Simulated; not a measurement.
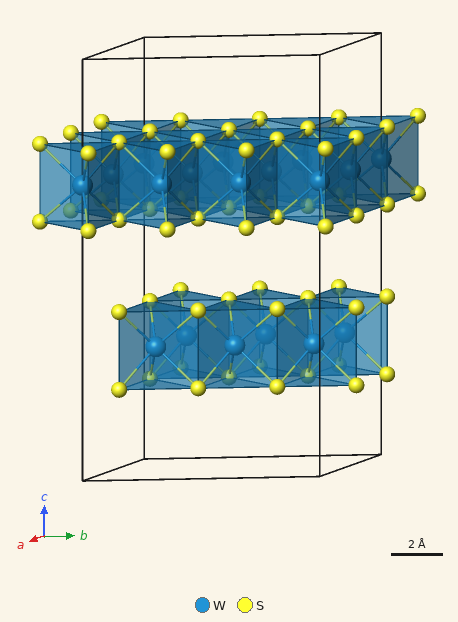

**Figure 1.** The input geometry (polyhedral view of the 2 × 3 repeat of the cell, with the vacuum cut short, seen slightly off an axis; polyhedra are completed across the faces of the cell).

# Wannier-function calculation, with input and output: WS₂

The run: Wannier-function calculation of WS₂ (slab, 6 atoms in the cell). Method and program: DFT, PBE, plane waves, PAW.

The geometry comes from this level: r2scan-rvv10.

Input file
```yaml
crystal:
  lattice:
    - [3.1688524248, 0.0, 0.0]
    - [-1.5844262124, 2.7443067007, 0.0]
    - [0.0, 0.0, 43.9001414432]
  atoms:
    - { symbol: W, position: [0.3333333333, 0.6666666667, 0.2411937112] }
    - { symbol: S, position: [0.6666666667, 0.3333333333, 0.2767942826] }
    - { symbol: S, position: [0.6666666667, 0.3333333333, 0.2055945526] }
    - { symbol: W, position: [0.0, 0.0, 0.3966174456] }
    - { symbol: S, position: [0.6666666667, 0.3333333333, 0.4322166042] }
    - { symbol: S, position: [0.6666666667, 0.3333333333, 0.3610168742] }
  periodic: [true, true, false]
kpoints:
  mp_grid: { grid: [9, 9, 1] }
  band_path:
    path:
      - [0, 0, 0]
      - [0.5, 0, 0]
      - [0.3333333333333, 0.3333333333333, 0]
      - [0, 0, 0]
    npoints: 10
hamiltonian:
  xc: pbe
scf:
  occupations: { method: fixed }
  n_extra_bands: 6
output:
  forces: false
  stress: false
  eigenvalues: true
  wannier:
    kmesh: [6, 6, 1]
    projections: [{ species: W, l: d, shell: 5 }, { species: S, l: p, shell: 3 }]
    minimise: true
    write_hr: true
    conv_tol: 1.0e-08
    max_iter: 3
```

Run on 4 threads of Intel Xeon (Sapphire Rapids), 16 GiB of memory available, shared host.

Launched with:
```bash
dft run input.yaml --threads 4 --pin off --max-ram 5529MiB --backend cpu --events-out ev --progress --plain --runs-dir out
```

The program's output
```
Error: invalid value for `output.wannier.max_iter`: must be ≥ 5; got 3
```

Outcome

| quantity | value |
| --- | --- |
| outcome | refused by the program |

Some settings of this run were drawn to be unusual or wrong. The program refused the input: “invalid value for `output.wannier.max_iter`: must be ≥ 5; got 3”

Cost: the run behind this (6 atoms in its input) lasted 0.06 s of wall time on 4 threads of Intel Xeon Platinum 8488C (Sapphire Rapids). The machine was shared, and the program was a development build.
